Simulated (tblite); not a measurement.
## C3H12OSi2: geometry relaxation (part 2 of 3)

C3H12OSi2; GFN2-xTB geometry optimisation, gas phase (tblite 0.8.0). 

Geometry of the input (Å):
```
Si -0.6209  -0.0484  0.2340
C  -0.8297  1.4464  -0.8278
C  -1.9043  -1.2933  -0.3156
C  1.0232  -0.9211  0.0363
Si 2.4843  0.2012  0.3339
O  -0.7761  0.3424  1.9126
H  -1.4452  2.1572  -0.2382
H  -1.5005  1.2018  -1.7022
H  0.0961  1.8884  -1.1677
H  -1.8044  -2.2164  0.2952
H  -2.9172  -0.8294  -0.1864
H  -1.7048  -1.5250  -1.4043
H  1.0176  -1.4439  -0.9102
H  1.0464  -1.6970  0.8451
H  2.2368  0.9514  1.5453
H  2.6880  1.1135  -0.8083
H  3.6622  -0.6869  0.4700
H  -0.7997  1.3091  1.9232
```

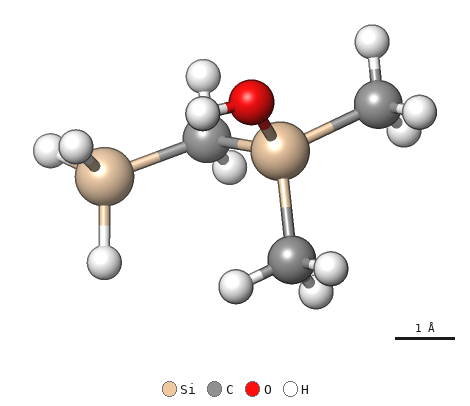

Fig. 1: The geometry at step 114 of the log (ball-and-stick view, seen at a tilt).

### Trajectory as extended XYZ, continued
```
18
Properties=species:S:1:pos:R:3:forces:R:3 step=72 energy=-546.73088
Si   -0.6911   -0.0735    0.1697    0.0130  -0.0050   0.0350
C    -0.8066    1.4607   -0.9547    0.0020  -0.0260  -0.0140
C    -2.0821   -1.3048   -0.2217    0.0000  -0.0020  -0.0150
C     1.0331   -0.8881    0.0262   -0.0040  -0.0010  -0.0050
Si    2.5053    0.2549    0.3678    0.0040  -0.0150  -0.0130
O    -0.9745    0.3362    1.7303   -0.0130  -0.0360  -0.0050
H    -1.5786    2.1381   -0.6012    0.0160   0.0000   0.0060
H    -1.0603    1.1891   -1.9734    0.0180  -0.0010  -0.0310
H     0.1306    2.0088   -0.9871   -0.0320   0.0100   0.0160
H    -2.0582   -2.1586    0.4477    0.0000   0.0190   0.0060
H    -3.0534   -0.8324   -0.1196    0.0000  -0.0150   0.0070
H    -2.0004   -1.6782   -1.2371   -0.0100  -0.0060  -0.0120
H     1.1524   -1.3278   -0.9628   -0.0010   0.0130  -0.0020
H     1.0718   -1.7215    0.7294   -0.0070   0.0080  -0.0150
H     2.3038    0.9616    1.6397    0.0060   0.0150   0.0320
H     2.6434    1.2506   -0.6970    0.0020   0.0180  -0.0150
H     3.7539   -0.5084    0.4553   -0.0120  -0.0200   0.0020
H    -0.3373    0.8433    2.2236    0.0190   0.0460   0.0240
18
Properties=species:S:1:pos:R:3:forces:R:3 step=78 energy=-546.73247
Si   -0.6845   -0.0806    0.1665   -0.0280   0.0250  -0.0120
C    -0.8122    1.4484   -0.9650    0.0010   0.0170   0.0050
C    -2.0934   -1.2950   -0.2162   -0.0030  -0.0070   0.0090
C     1.0407   -0.8885    0.0183    0.0020   0.0060  -0.0160
Si    2.5081    0.2570    0.3713    0.0010   0.0360   0.0370
O    -0.9527    0.3290    1.7299    0.0060  -0.0040   0.0000
H    -1.6185    2.0978   -0.6360   -0.0170  -0.0160  -0.0110
H    -1.0140    1.1779   -1.9964    0.0080  -0.0180   0.0130
H     0.1002    2.0363   -0.9572    0.0260   0.0000   0.0140
H    -2.0801   -2.1413    0.4618    0.0090  -0.0180   0.0100
H    -3.0568   -0.8081   -0.1091   -0.0080   0.0070   0.0030
H    -2.0289   -1.6786   -1.2289    0.0160   0.0010  -0.0070
H     1.1635   -1.3195   -0.9729    0.0000  -0.0050  -0.0330
H     1.0812   -1.7261    0.7152   -0.0030  -0.0120   0.0000
H     2.2984    0.9452    1.6561    0.0140   0.0020  -0.0240
H     2.6492    1.2667   -0.6827   -0.0070  -0.0150   0.0180
H     3.7577   -0.5037    0.4642   -0.0070  -0.0220  -0.0120
H    -0.3063    0.8330    2.2162   -0.0100   0.0230   0.0070
18
Properties=species:S:1:pos:R:3:forces:R:3 step=84 energy=-546.73481
Si   -0.6849   -0.0830    0.1688    0.0250  -0.0140   0.0030
C    -0.8146    1.4446   -0.9611   -0.0030  -0.0480   0.0160
C    -2.0976   -1.2951   -0.2101    0.0200   0.0090   0.0070
C     1.0438   -0.8804    0.0025   -0.0010  -0.0110   0.0120
Si    2.5134    0.2580    0.3753   -0.0070  -0.0270  -0.0130
O    -0.9407    0.3169    1.7362   -0.0100   0.0210   0.0210
H    -1.6474    2.0697   -0.6566   -0.0240   0.0400  -0.0080
H    -0.9811    1.1621   -1.9943    0.0090   0.0050  -0.0320
H     0.0854    2.0492   -0.9287    0.0160   0.0290   0.0120
H    -2.0825   -2.1425    0.4671   -0.0060   0.0000  -0.0060
H    -3.0583   -0.8027   -0.1010   -0.0050  -0.0170   0.0120
H    -2.0363   -1.6760   -1.2245    0.0150  -0.0030   0.0110
H     1.1667   -1.3048   -0.9930   -0.0010   0.0270   0.0080
H     1.0936   -1.7224    0.6941   -0.0280  -0.0220  -0.0160
H     2.3130    0.9428    1.6617    0.0050  -0.0020  -0.0080
H     2.6669    1.2738   -0.6701    0.0040  -0.0080   0.0090
H     3.7420   -0.5385    0.4625    0.0050   0.0230  -0.0080
H    -0.3297    0.8782    2.2063   -0.0150  -0.0040  -0.0180
18
Properties=species:S:1:pos:R:3:forces:R:3 step=90 energy=-546.73699
Si   -0.6880   -0.0814    0.1783   -0.0070   0.0050   0.0020
C    -0.8181    1.4416   -0.9593    0.0120   0.0210  -0.0060
C    -2.0978   -1.2972   -0.2010    0.0040  -0.0100   0.0000
C     1.0392   -0.8799   -0.0025   -0.0110   0.0020   0.0020
Si    2.5140    0.2486    0.3794    0.0090  -0.0210  -0.0180
O    -0.9328    0.3177    1.7482   -0.0050   0.0370  -0.0030
H    -1.6683    2.0617   -0.6875    0.0090  -0.0260  -0.0050
H    -0.9451    1.1548   -1.9988    0.0150   0.0110   0.0290
H     0.0725    2.0611   -0.8986   -0.0170  -0.0010  -0.0030
H    -2.0845   -2.1498    0.4697    0.0240   0.0050   0.0070
H    -3.0646   -0.8153   -0.0938    0.0250   0.0010  -0.0070
H    -2.0247   -1.6727   -1.2170   -0.0130  -0.0020   0.0130
H     1.1619   -1.2780   -1.0089   -0.0160   0.0000   0.0120
H     1.0812   -1.7388    0.6689    0.0080   0.0000  -0.0240
H     2.3265    0.9386    1.6622   -0.0130  -0.0040   0.0350
H     2.6778    1.2698   -0.6578   -0.0140   0.0060  -0.0240
H     3.7436   -0.5456    0.4544    0.0110  -0.0060   0.0040
H    -0.3411    0.9148    2.1989   -0.0210  -0.0190  -0.0170
18
Properties=species:S:1:pos:R:3:forces:R:3 step=96 energy=-546.73872
Si   -0.6838   -0.0807    0.1843   -0.0010   0.0220  -0.0250
C    -0.8189    1.4299   -0.9675   -0.0210   0.0890  -0.0790
C    -2.1025   -1.2884   -0.1743   -0.0140  -0.0080  -0.0100
C     1.0376   -0.8801   -0.0243    0.0420  -0.0090  -0.0130
Si    2.5138    0.2372    0.3921    0.0080   0.0160   0.0130
O    -0.9152    0.3369    1.7509    0.0390   0.0510   0.0020
H    -1.7484    1.9720   -0.7949    0.1180  -0.0470  -0.0120
H    -0.8066    1.1361   -2.0152    0.0030   0.0270   0.0980
H     0.0058    2.1251   -0.8178   -0.0860  -0.0460   0.0010
H    -2.0914   -2.1331    0.5058   -0.0050   0.0040   0.0080
H    -3.0600   -0.7896   -0.0688   -0.0160  -0.0160   0.0340
H    -2.0474   -1.6741   -1.1865    0.0230  -0.0190  -0.0120
H     1.1539   -1.2320   -1.0481   -0.0040   0.0070  -0.0220
H     1.0817   -1.7741    0.5985    0.0100   0.0270   0.0310
H     2.3190    0.9005    1.6947    0.0060  -0.0510  -0.0520
H     2.6710    1.2847   -0.6253   -0.0150  -0.0410   0.0320
H     3.7493   -0.5544    0.4524   -0.0410   0.0220   0.0010
H    -0.3062    0.9342    2.1789   -0.0480  -0.0300   0.0050
18
Properties=species:S:1:pos:R:3:forces:R:3 step=102 energy=-546.74113
Si   -0.6858   -0.0757    0.1829   -0.0030   0.0040   0.0010
C    -0.8134    1.4345   -0.9685   -0.0030  -0.0020   0.0030
C    -2.0989   -1.2939   -0.1703    0.0030   0.0010   0.0120
C     1.0358   -0.8756   -0.0307   -0.0170  -0.0020  -0.0060
Si    2.5149    0.2321    0.3892   -0.0140   0.0080   0.0090
O    -0.9294    0.3529    1.7445    0.0060  -0.0100  -0.0010
H    -1.7446    1.9688   -0.8070   -0.0060   0.0080  -0.0120
H    -0.7815    1.1394   -2.0118    0.0010   0.0250  -0.0140
H     0.0006    2.1332   -0.8007    0.0070   0.0090  -0.0050
H    -2.0793   -2.1348    0.5144    0.0130  -0.0100   0.0090
H    -3.0605   -0.8045   -0.0575   -0.0100  -0.0040  -0.0010
H    -2.0430   -1.6854   -1.1807    0.0060   0.0010   0.0020
H     1.1438   -1.2155   -1.0597    0.0100  -0.0240   0.0060
H     1.0814   -1.7717    0.5887    0.0000   0.0030   0.0010
H     2.3255    0.8831    1.6943   -0.0050  -0.0100   0.0020
H     2.6680    1.2781   -0.6251    0.0030   0.0120  -0.0040
H     3.7453   -0.5612    0.4481    0.0140  -0.0130  -0.0070
H    -0.3274    0.9462    2.1850   -0.0060   0.0030   0.0050
18
Properties=species:S:1:pos:R:3:forces:R:3 step=108 energy=-546.74202
Si   -0.6894   -0.0698    0.1804    0.0150  -0.0020  -0.0090
C    -0.8104    1.4424   -0.9712   -0.0010   0.0180  -0.0090
C    -2.0960   -1.2987   -0.1639    0.0120   0.0040  -0.0050
C     1.0308   -0.8747   -0.0347    0.0100  -0.0100   0.0030
Si    2.5127    0.2289    0.3865    0.0050  -0.0080  -0.0100
O    -0.9338    0.3565    1.7421   -0.0180  -0.0220  -0.0030
H    -1.7431    1.9772   -0.8166    0.0070   0.0020   0.0010
H    -0.7709    1.1555   -2.0170    0.0040  -0.0010   0.0110
H     0.0034    2.1411   -0.7957   -0.0190  -0.0090   0.0030
H    -2.0641   -2.1394    0.5214    0.0050   0.0120  -0.0010
H    -3.0639   -0.8209   -0.0521    0.0110  -0.0080   0.0020
H    -2.0341   -1.6907   -1.1740   -0.0110  -0.0050   0.0030
H     1.1421   -1.2224   -1.0610   -0.0090   0.0020   0.0030
H     1.0784   -1.7686    0.5875   -0.0210   0.0010   0.0140
H     2.3246    0.8694    1.6961   -0.0030   0.0030   0.0080
H     2.6654    1.2783   -0.6250    0.0050   0.0090   0.0080
H     3.7433   -0.5674    0.4401   -0.0080   0.0020  -0.0100
H    -0.3430    0.9531    2.1923    0.0160   0.0130  -0.0090
18
Properties=species:S:1:pos:R:3:forces:R:3 step=114 energy=-546.74270
Si   -0.6843   -0.0660    0.1757   -0.0180   0.0000  -0.0010
C    -0.8119    1.4480   -0.9731    0.0000  -0.0050   0.0020
C    -2.0889   -1.2984   -0.1582   -0.0090  -0.0100  -0.0050
C     1.0313   -0.8789   -0.0407   -0.0070   0.0090   0.0030
Si    2.5134    0.2218    0.3858    0.0080  -0.0120  -0.0080
O    -0.9321    0.3558    1.7385    0.0150   0.0080  -0.0070
H    -1.7583    1.9624   -0.8368   -0.0070   0.0090   0.0060
H    -0.7439    1.1668   -2.0184    0.0050  -0.0080  -0.0050
H    -0.0174    2.1621   -0.7773    0.0040   0.0070   0.0070
H    -2.0486   -2.1340    0.5326    0.0050  -0.0030  -0.0030
H    -3.0578   -0.8247   -0.0398    0.0030   0.0030  -0.0020
H    -2.0353   -1.6963   -1.1662   -0.0030  -0.0050  -0.0010
H     1.1391   -1.2264   -1.0673    0.0030  -0.0030   0.0080
H     1.0699   -1.7723    0.5833   -0.0010   0.0070   0.0010
H     2.3195    0.8477    1.7016    0.0080   0.0040   0.0060
H     2.6696    1.2831   -0.6134   -0.0060   0.0010   0.0100
H     3.7438   -0.5750    0.4293   -0.0030   0.0020  -0.0040
H    -0.3565    0.9744    2.1796    0.0020  -0.0030  -0.0070
18
Properties=species:S:1:pos:R:3:forces:R:3 step=120 energy=-546.74298
Si   -0.6876   -0.0637    0.1715   -0.0050   0.0010   0.0050
C    -0.8118    1.4518   -0.9757    0.0010  -0.0030   0.0080
C    -2.0890   -1.3013   -0.1578   -0.0010   0.0020   0.0000
C     1.0279   -0.8772   -0.0404   -0.0010   0.0020   0.0000
Si    2.5122    0.2198    0.3863   -0.0030   0.0150   0.0120
O    -0.9298    0.3564    1.7355    0.0020   0.0130   0.0020
H    -1.7594    1.9666   -0.8463    0.0010  -0.0120  -0.0050
H    -0.7325    1.1696   -2.0203   -0.0050   0.0100   0.0020
H    -0.0202    2.1669   -0.7710    0.0040   0.0000  -0.0020
H    -2.0424   -2.1338    0.5363   -0.0040  -0.0030  -0.0040
H    -3.0582   -0.8290   -0.0376   -0.0050  -0.0040  -0.0010
H    -2.0379   -1.7032   -1.1642    0.0010   0.0000  -0.0030
H     1.1381   -1.2283   -1.0652    0.0030  -0.0040  -0.0060
H     1.0627   -1.7690    0.5857    0.0030  -0.0020   0.0080
H     2.3233    0.8432    1.7052    0.0080  -0.0080  -0.0060
H     2.6623    1.2872   -0.6071    0.0000   0.0000   0.0030
H     3.7429   -0.5758    0.4234    0.0020  -0.0040  -0.0060
H    -0.3488    0.9699    2.1768    0.0000  -0.0020  -0.0080
18
Properties=species:S:1:pos:R:3:forces:R:3 step=126 energy=-546.74320
Si   -0.6903   -0.0638    0.1708    0.0100   0.0000  -0.0070
C    -0.8122    1.4522   -0.9753   -0.0020   0.0030  -0.0090
C    -2.0908   -1.3035   -0.1575    0.0010   0.0010   0.0040
C     1.0267   -0.8753   -0.0409   -0.0020  -0.0060   0.0050
Si    2.5131    0.2195    0.3869   -0.0090  -0.0040   0.0000
O    -0.9287    0.3625    1.7338   -0.0120  -0.0060  -0.0070
H    -1.7643    1.9604   -0.8543    0.0020   0.0020   0.0060
H    -0.7233    1.1746   -2.0203    0.0030  -0.0020   0.0000
H    -0.0255    2.1708   -0.7623   -0.0090  -0.0030  -0.0010
H    -2.0418   -2.1361    0.5364   -0.0010  -0.0050   0.0010
H    -3.0612   -0.8343   -0.0360   -0.0030   0.0030  -0.0010
H    -2.0405   -1.7063   -1.1637    0.0060   0.0070  -0.0020
H     1.1374   -1.2304   -1.0647    0.0010   0.0050   0.0090
H     1.0609   -1.7650    0.5887    0.0060  -0.0020   0.0000
H     2.3293    0.8342    1.7099    0.0060  -0.0030   0.0040
H     2.6653    1.2927   -0.5992   -0.0060   0.0050  -0.0040
H     3.7422   -0.5791    0.4138    0.0030  -0.0040  -0.0030
H    -0.3445    0.9770    2.1687    0.0070   0.0090   0.0040
18
Properties=species:S:1:pos:R:3:forces:R:3 step=132 energy=-546.74338
Si   -0.6899   -0.0629    0.1685    0.0020  -0.0020   0.0070
C    -0.8132    1.4526   -0.9780    0.0000  -0.0010  -0.0010
C    -2.0903   -1.3036   -0.1549    0.0000   0.0000  -0.0040
C     1.0255   -0.8776   -0.0390    0.0060   0.0000  -0.0020
Si    2.5114    0.2175    0.3891    0.0090  -0.0100  -0.0080
O    -0.9276    0.3706    1.7297    0.0030   0.0040   0.0060
H    -1.7717    1.9503   -0.8651   -0.0050   0.0010  -0.0040
H    -0.7082    1.1794   -2.0224   -0.0040  -0.0040  -0.0040
H    -0.0379    2.1796   -0.7533    0.0030   0.0000   0.0010
H    -2.0393   -2.1367    0.5385   -0.0010   0.0030  -0.0030
H    -3.0615   -0.8357   -0.0330    0.0040   0.0010   0.0010
H    -2.0394   -1.7055   -1.1615   -0.0020   0.0010  -0.0010
H     1.1376   -1.2305   -1.0632    0.0020  -0.0020   0.0020
H     1.0603   -1.7683    0.5892   -0.0030   0.0060  -0.0010
H     2.3353    0.8221    1.7172    0.0020   0.0010   0.0100
H     2.6572    1.2975   -0.5911   -0.0060   0.0000   0.0020
H     3.7409   -0.5818    0.4036   -0.0020   0.0040  -0.0030
H    -0.3376    0.9829    2.1607   -0.0060  -0.0010   0.0030
18
Properties=species:S:1:pos:R:3:forces:R:3 step=138 energy=-546.74352
Si   -0.6880   -0.0630    0.1691   -0.0110   0.0040  -0.0060
C    -0.8166    1.4523   -0.9784    0.0020   0.0010  -0.0020
C    -2.0889   -1.3032   -0.1568    0.0030   0.0030   0.0020
C     1.0275   -0.8788   -0.0365   -0.0100   0.0050   0.0040
Si    2.5142    0.2146    0.3904   -0.0030   0.0130   0.0090
O    -0.9262    0.3735    1.7296    0.0020  -0.0040  -0.0010
H    -1.7763    1.9485   -0.8672    0.0030  -0.0090   0.0050
H    -0.7110    1.1795   -2.0230    0.0030  -0.0050   0.0010
H    -0.0432    2.1813   -0.7529    0.0010  -0.0020  -0.0060
H    -2.0395   -2.1383    0.5342    0.0040   0.0020  -0.0030
H    -3.0596   -0.8346   -0.0327    0.0040   0.0010  -0.0040
H    -2.0384   -1.7020   -1.1647   -0.0040   0.0020   0.0040
H     1.1410   -1.2355   -1.0592   -0.0040   0.0000   0.0000
H     1.0598   -1.7670    0.5949    0.0000  -0.0060   0.0020
H     2.3455    0.8141    1.7230    0.0030  -0.0100  -0.0090
H     2.6485    1.2997   -0.5858    0.0030   0.0010   0.0020
H     3.7436   -0.5838    0.3940    0.0080   0.0010  -0.0040
H    -0.3408    0.9926    2.1568   -0.0030   0.0000   0.0060
18
Properties=species:S:1:pos:R:3:forces:R:3 step=144 energy=-546.74370
Si   -0.6880   -0.0606    0.1696    0.0120  -0.0030   0.0060
C    -0.8181    1.4520   -0.9802    0.0010  -0.0060   0.0030
C    -2.0865   -1.3023   -0.1585   -0.0020   0.0020   0.0010
C     1.0267   -0.8790   -0.0315    0.0050  -0.0030  -0.0030
Si    2.5172    0.2115    0.3908   -0.0040   0.0000   0.0020
O    -0.9270    0.3780    1.7293   -0.0080  -0.0020   0.0030
H    -1.7811    1.9416   -0.8691    0.0020   0.0080  -0.0040
H    -0.7099    1.1791   -2.0243    0.0020  -0.0060  -0.0010
H    -0.0483    2.1842   -0.7537   -0.0010   0.0060  -0.0050
H    -2.0345   -2.1395    0.5295    0.0010  -0.0010   0.0040
H    -3.0574   -0.8354   -0.0324   -0.0080   0.0020   0.0030
H    -2.0378   -1.6984   -1.1674    0.0040   0.0020  -0.0040
H     1.1398   -1.2385   -1.0533   -0.0050  -0.0010  -0.0030
H     1.0568   -1.7664    0.6014    0.0010   0.0030   0.0020
H     2.3591    0.7972    1.7297    0.0010   0.0020   0.0040
H     2.6416    1.3037   -0.5786    0.0030   0.0040   0.0020
H     3.7497   -0.5829    0.3776   -0.0020   0.0000  -0.0070
H    -0.3505    1.0057    2.1560   -0.0020  -0.0050  -0.0040
18
Properties=species:S:1:pos:R:3:forces:R:3 step=150 energy=-546.74389
Si   -0.6885   -0.0593    0.1716   -0.0050   0.0080  -0.0010
C    -0.8166    1.4509   -0.9818   -0.0020   0.0100  -0.0050
C    -2.0860   -1.3013   -0.1611    0.0020  -0.0010   0.0000
C     1.0261   -0.8781   -0.0255    0.0010  -0.0030   0.0040
Si    2.5185    0.2121    0.3916    0.0050  -0.0040  -0.0090
O    -0.9351    0.3794    1.7301    0.0040   0.0020   0.0020
H    -1.7769    1.9454   -0.8673    0.0010  -0.0030  -0.0090
H    -0.7151    1.1726   -2.0255   -0.0030  -0.0010   0.0070
H    -0.0443    2.1836   -0.7647    0.0040  -0.0110   0.0030
H    -2.0305   -2.1409    0.5240   -0.0070   0.0010  -0.0010
H    -3.0587   -0.8379   -0.0337    0.0070  -0.0010   0.0050
H    -2.0358   -1.6935   -1.1716    0.0020   0.0020   0.0020
H     1.1364   -1.2439   -1.0454    0.0040   0.0040   0.0020
H     1.0554   -1.7615    0.6128    0.0030  -0.0050   0.0020
H     2.3761    0.7867    1.7372   -0.0050  -0.0010  -0.0020
H     2.6324    1.3111   -0.5714    0.0010   0.0080   0.0040
H     3.7522   -0.5803    0.3564   -0.0060   0.0000  -0.0030
H    -0.3578    1.0048    2.1593   -0.0050  -0.0050  -0.0010
18
Properties=species:S:1:pos:R:3:forces:R:3 step=156 energy=-546.74403
Si   -0.6901   -0.0565    0.1740   -0.0080  -0.0120  -0.0020
C    -0.8160    1.4502   -0.9844    0.0030  -0.0060   0.0000
C    -2.0856   -1.3005   -0.1612   -0.0010  -0.0010   0.0010
C     1.0246   -0.8769   -0.0210   -0.0030   0.0030  -0.0020
Si    2.5187    0.2126    0.3908    0.0020   0.0030   0.0010
O    -0.9391    0.3821    1.7320    0.0010   0.0010  -0.0030
H    -1.7765    1.9458   -0.8771    0.0090   0.0010   0.0020
H    -0.7113    1.1658   -2.0260    0.0020   0.0020   0.0000
H    -0.0419    2.1811   -0.7675   -0.0080  -0.0020  -0.0020
H    -2.0305   -2.1421    0.5215    0.0010   0.0030  -0.0040
H    -3.0593   -0.8395   -0.0324    0.0070   0.0030  -0.0010
H    -2.0336   -1.6894   -1.1731   -0.0030   0.0020   0.0070
H     1.1337   -1.2431   -1.0408    0.0030  -0.0010  -0.0010
H     1.0550   -1.7601    0.6179    0.0000   0.0030  -0.0010
H     2.3854    0.7757    1.7422   -0.0030  -0.0010  -0.0020
H     2.6250    1.3214   -0.5622   -0.0010   0.0000   0.0040
H     3.7519   -0.5793    0.3389    0.0000   0.0000  -0.0030
H    -0.3585    1.0027    2.1633    0.0000   0.0030   0.0060
```

The GFN2-xTB geometry optimisation behind this (18 atoms in its input) took 4.3 s of wall time on one thread of Arm Neoverse V1. The host was shared with other jobs, which can slow a run.
